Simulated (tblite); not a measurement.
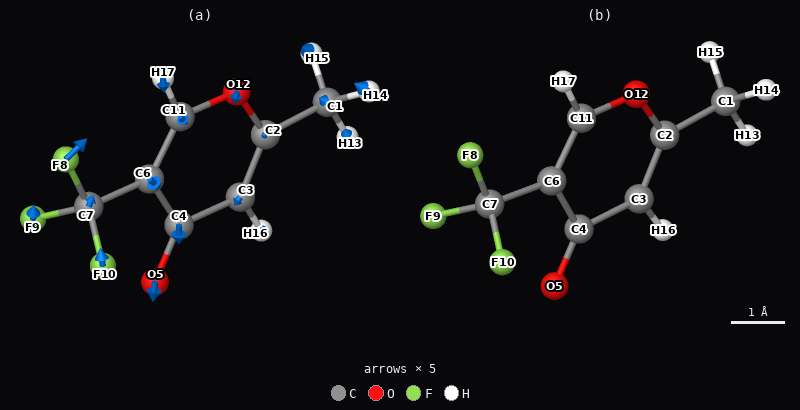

The structure of C7H5F3O2 before (left) and after (right) a relaxation, at one scale. The blue arrows give the displacements, 5 times their true length.

The picture is a ball-and-stick view, seen from a free direction.

Theory: tblite 0.8.0, GFN2-xTB geometry optimisation, gas phase. 

Summarise the run.

Answer. The atom that moves furthest after the best rigid fit is F8 (0.12 Å). By element the largest moves are F 0.12 Å, C 0.09 Å, O 0.09 Å, H 0.08 Å. Some distances before and after: C11–O12 1.373 → 1.328 Å, C2–O12 1.397 → 1.358 Å, C6–C7 1.471 → 1.502 Å, C3–C4 1.488 → 1.460 Å. Bond angles that change, for instance: C7–C6–C11 126.1° → 120.9°, C3–C4–C6 116.2° → 111.4°, C2–C3–H16 124.4° → 120.5°. The energy falls by 19.6 kJ/mol in 26 geometry steps.
